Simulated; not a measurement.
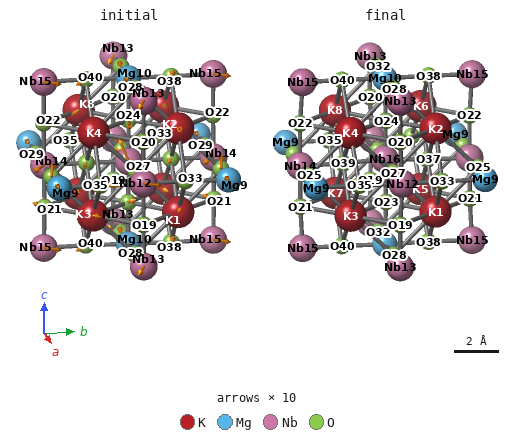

The structure of a defect cell of composition K₈Mg₂Nb₆O₂₄ before (left) and after (right) a relaxation, at one scale. The orange arrows give the displacements, 10 times their true length.

A ball-and-stick model of the atoms within 5.8 Å of the atom that moves most (axes of the cell of the calculation), seen slightly off an axis.

Level of theory: DFT, PBEsol, PAW, plane waves.

Input file:
```yaml
crystal:
  lattice:
    - [7.972960, 0.000000, 0.000000]
    - [0.000000, 7.972960, 0.000000]
    - [0.000000, 0.000000, 7.972960]
  atoms:
    - { symbol: K, position: [0.999612, 0.999086, 0.998326] }
    - { symbol: K, position: [0.002665, 0.998074, 0.503370] }
    - { symbol: K, position: [0.996859, 0.495459, 0.000940] }
    - { symbol: K, position: [0.999212, 0.500395, 0.499800] }
    - { symbol: K, position: [0.494968, 0.998556, 0.001558] }
    - { symbol: K, position: [0.501651, 0.999207, 0.499539] }
    - { symbol: K, position: [0.501877, 0.498385, 0.997852] }
    - { symbol: K, position: [0.497295, 0.501414, 0.501271] }
    - { symbol: Mg, position: [0.252479, 0.251128, 0.248605], spin: 0.286 }
    - { symbol: Mg, position: [0.748134, 0.750058, 0.750565], spin: 0.286 }
    - { symbol: Nb, position: [0.253225, 0.252953, 0.750048] }
    - { symbol: Nb, position: [0.247614, 0.749921, 0.249251] }
    - { symbol: Nb, position: [0.254641, 0.750100, 0.751340] }
    - { symbol: Nb, position: [0.746878, 0.252380, 0.247478] }
    - { symbol: Nb, position: [0.747862, 0.250538, 0.750061] }
    - { symbol: Nb, position: [0.747938, 0.751402, 0.247547] }
    - { symbol: O, position: [0.252103, 0.249129, 0.996229], spin: 0.286 }
    - { symbol: O, position: [0.249166, 0.250374, 0.499482], spin: 0.286 }
    - { symbol: O, position: [0.245649, 0.750103, 0.000477] }
    - { symbol: O, position: [0.248348, 0.748431, 0.501548] }
    - { symbol: O, position: [0.752791, 0.254044, 0.997570] }
    - { symbol: O, position: [0.749116, 0.249124, 0.502459] }
    - { symbol: O, position: [0.746898, 0.749052, 0.001249], spin: 0.286 }
    - { symbol: O, position: [0.753332, 0.750118, 0.499390], spin: 0.286 }
    - { symbol: O, position: [0.001582, 0.250976, 0.246967], spin: 0.286 }
    - { symbol: O, position: [0.002311, 0.249540, 0.750034] }
    - { symbol: O, position: [0.998262, 0.751651, 0.255862] }
    - { symbol: O, position: [0.997364, 0.744871, 0.754928], spin: 0.286 }
    - { symbol: O, position: [0.498013, 0.249253, 0.248386], spin: 0.286 }
    - { symbol: O, position: [0.500211, 0.245584, 0.750811] }
    - { symbol: O, position: [0.500815, 0.752873, 0.247803] }
    - { symbol: O, position: [0.499719, 0.751039, 0.750735], spin: 0.286 }
    - { symbol: O, position: [0.252454, 0.995701, 0.254373], spin: 0.286 }
    - { symbol: O, position: [0.253996, 0.998598, 0.751189] }
    - { symbol: O, position: [0.246628, 0.495820, 0.250608], spin: 0.286 }
    - { symbol: O, position: [0.250348, 0.500629, 0.752114] }
    - { symbol: O, position: [0.747348, 0.001151, 0.249967] }
    - { symbol: O, position: [0.748357, 0.001806, 0.748141], spin: 0.286 }
    - { symbol: O, position: [0.748386, 0.502089, 0.250634] }
    - { symbol: O, position: [0.750619, 0.497920, 0.754624], spin: 0.286 }
  symmetry: { detect: false }
kpoints:
  mp_grid: { grid: [1, 1, 1], shift: [0.25, 0.25, 0.25] }
hamiltonian:
  xc: pbesol
magnetization:
  spin_polarized: true
  initial_magnetization: 4
  spin_locking: { lock_magnetization: hard }
scf:
  occupations: { method: fermi_dirac, width: 0.01 }
relax:
  f_tol: 0.03
  max_steps: 80
  escape_saddle: false
  adjacent_minimum: "off"
output:
  forces: true
  eigenvalues: true
  populations: true
```

Launched with:
```bash
dft run in.yaml --threads 8 --pin off --max-ram 118750MiB --runs-dir r --events-out ev --progress --plain --backend cuda --devices 0, --max-vram 170GiB
```

Question: What changed between the two?

Answer: Nb16 moves most: 0.12 Å along [0 −1 3]. Largest moves by element: Nb 0.12 Å, O 0.09 Å, K 0.05 Å, Mg 0.04 Å. The lattice vectors keep their values. Among the contacts that change: Nb16–O24 2.008 → 1.839 Å, Nb14–O25 2.031 → 1.873 Å, Nb15–O40 1.973 → 1.837 Å, Nb13–O32 1.954 → 1.838 Å. Among the angles between lasting bonds that change: O23–Nb16–O27 92.1° → 85.7°, O23–Nb16–O37 91.1° → 85.2°, O24–Nb16–O39 89.0° → 94.8°. After 13 geometry steps the energy has fallen by 0.842 eV per cell of the calculation. Largest force component: 2.2 eV/Å at the start, 0.027 eV/Å at the end. The program noted that the starting moments weren't kept. Cost: 12 s on 1 × NVIDIA GB200 with 8 threads of Arm Neoverse-V2, peak memory 1.7 GiB.

Limits of the set-up: the periodic images lie only 8.0 Å apart, so the values are limited by the cell's size.
